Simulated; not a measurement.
AlF3H3Sb

The calculation's input:

```
crystal:
  periodic: [false, false, false]
  atoms:
    - { symbol: F, position_ang: [1.2074, 0.3366, -2.4124] }
    - { symbol: Al, position_ang: [0.0538, -0.1089, -1.3321] }
    - { symbol: F, position_ang: [0.1213, -1.6691, -0.7214] }
    - { symbol: F, position_ang: [-1.5185, 0.3952, -1.5035] }
    - { symbol: Sb, position_ang: [-0.7408, -0.0438, 1.4693] }
    - { symbol: H, position_ang: [0.4606, 0.7008, 0.0598] }
    - { symbol: H, position_ang: [0.5977, -0.8995, 2.0475] }
    - { symbol: H, position_ang: [-0.1814, 1.2887, 2.3928] }
basis:
  gaussian: { orbitals: def2-SVP }
hamiltonian:
  xc: pbe
relax:
  f_tol: 0.02
  max_steps: 40
scf:
  lower_state_search: "off"
output:
  orbitals: {}
```

Command:

```sh
dft run input.yaml --threads 2 --pin off --max-ram 3072MiB --backend cpu --events-out ev --progress --plain --runs-dir out
```

The fields are those of the relaxed geometry.

Core potentials replace the inner electrons of Sb.

All numbers below come from RKS PBE/def2-SVP.

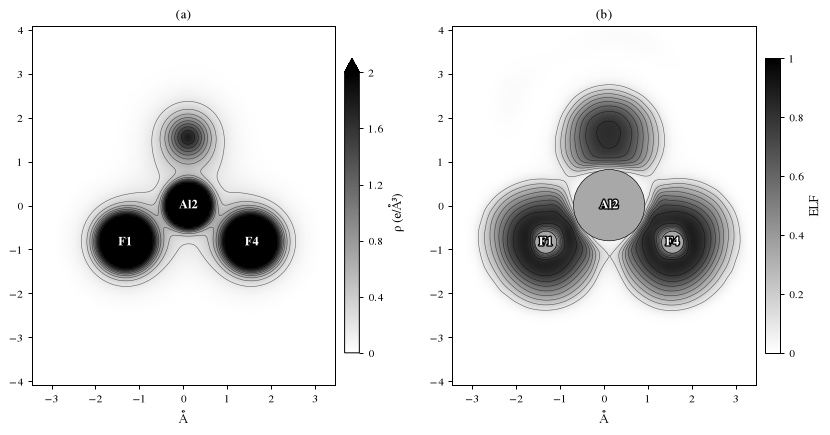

Figure 1. (a) electron density; (b) electron localisation function on the plane of atoms F1, Al2 and F4. Grey discs cover the atomic cores in the ELF map.

What does the map show?

Answer.
- The plane passes through F and Al nuclei.
- Al–F (1.67 Å): ρ at the midpoint is about 0.78 e/Å³; the ELF peaks at about 0.85 in the valence shell of F, 0.6 Å from its nucleus, and is about 0.25 at the midpoint.
- The ELF also peaks beside F1 and F4, away from the bonds: lone-pair regions.

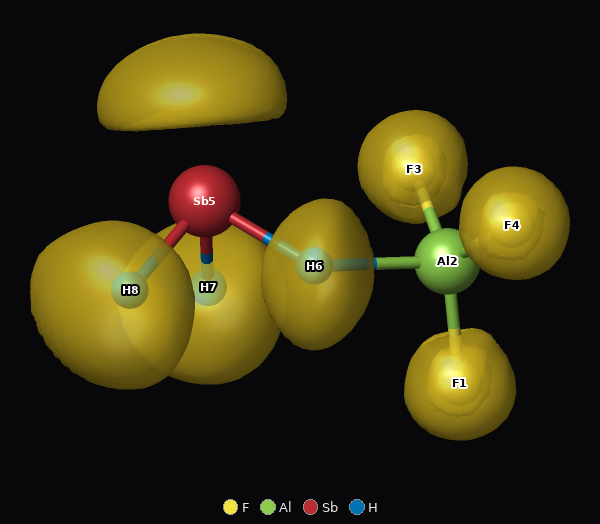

Figure 2. Isosurface of the ELF at 0.8 (yellow), seen from one side. Core shells and regions of very low density are left out.

Describe the localisation domains.

Answer. At this value the surface marks out three regions around hydrogen nuclei, one lobe on Sb, pointing away from the bonds (lone pairs) and three regions wrapped around F (the valence shell of each). Profiles from the grid: Sb–H (1.73 Å): the ELF climbs to about 1 towards the hydrogen.

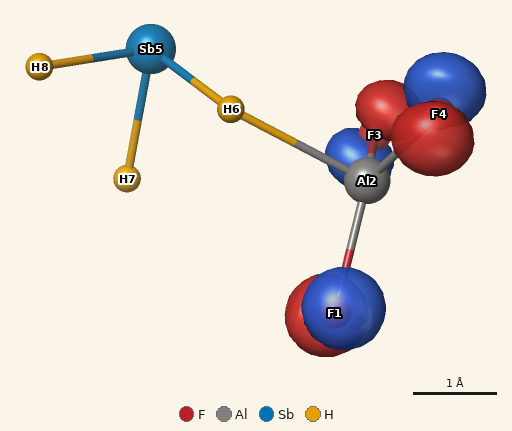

Figure 3. The HOMO−1 at ±0.3 Å⁻³ᐟ² (red and blue are the two phases), seen at an oblique angle.

What is the character of this orbital?

Answer. By Hirshfeld shares it lies mainly on F1 (about 35 %), F4 (about 35 %) and F3 (about 20 %); largely a combination of lone pairs on F1, F4 and F3. Its energy is −8.51 eV.

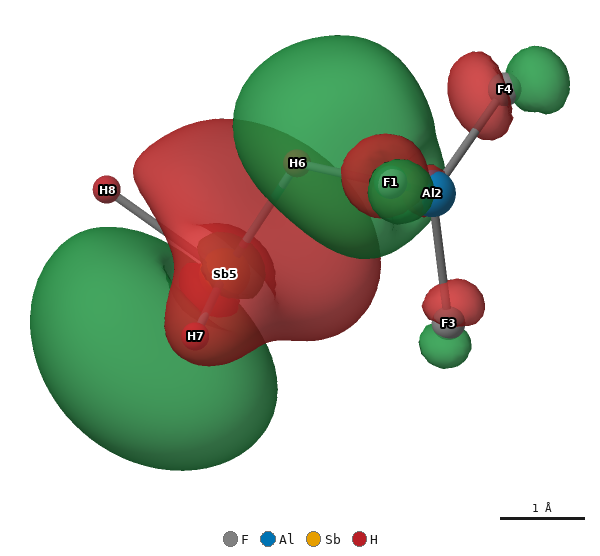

Figure 4. One frontier orbital at ±0.08 Å⁻³ᐟ² (green and red are the two phases), seen at a tilt.

Which orbital is it: HOMO or LUMO?

Answer. The LUMO, at −2.97 eV. Its weight (Hirshfeld) is mainly on Sb5 (about 60 %), Al2 (about 15 %) and H6 (about 15 %).

Timing: the PBE/def2-SVP relaxation behind this (8 atoms in its input) took 56 s on 2 threads of Arm Neoverse N1, with a peak memory of 0.13 GiB. The host was shared with other jobs. The program was a development build.
